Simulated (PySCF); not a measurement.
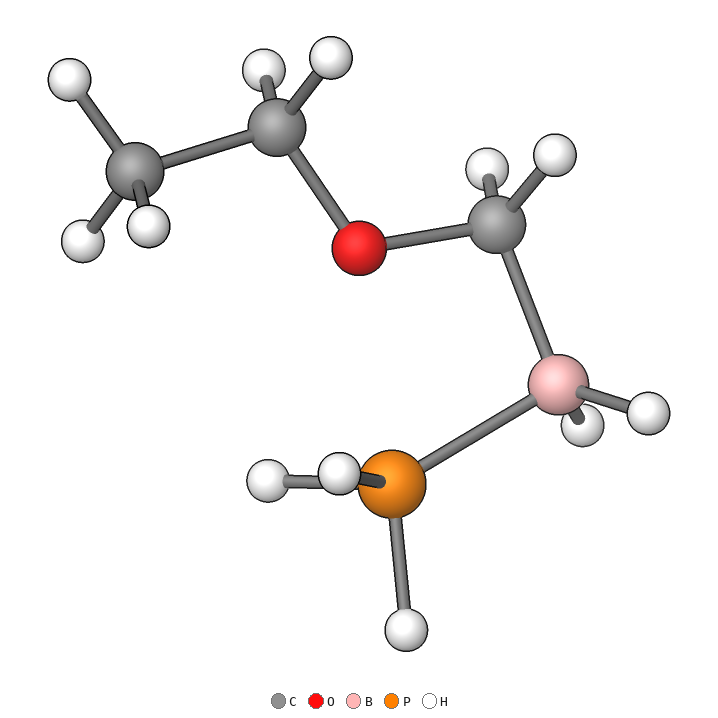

The geometry was computed by an optimisation with GFN2-xTB. No frequency run is at hand to confirm it as a minimum. Properties computed with CAM-B3LYP/def2-SVPD, gas phase (PySCF 2.14.0). Excitations: vertical, linear response.

> Give the brightest of the 8 lowest singlets at this level.

8.02 eV.

> What is the LUMO energy (Kohn–Sham orbital)?

0.89 eV.

> Give the mean static polarisability at this level.

84.9 bohr³.

> What is the HOMO energy (Kohn–Sham orbital)?

−8.94 eV.

The geometry is semi-empirical. Around B, P such bond lengths and angles can be off by a tenth of an ångström or more and by several degrees, and values that hang on the shape move with them.

Cost: the TDDFT CAM-B3LYP/def2-SVPD run behind this (18 atoms in its input) needed 91 s of wall time on one thread of Arm Neoverse N1, with a peak memory of 1 GiB. The host was shared with other jobs, which can slow a run.
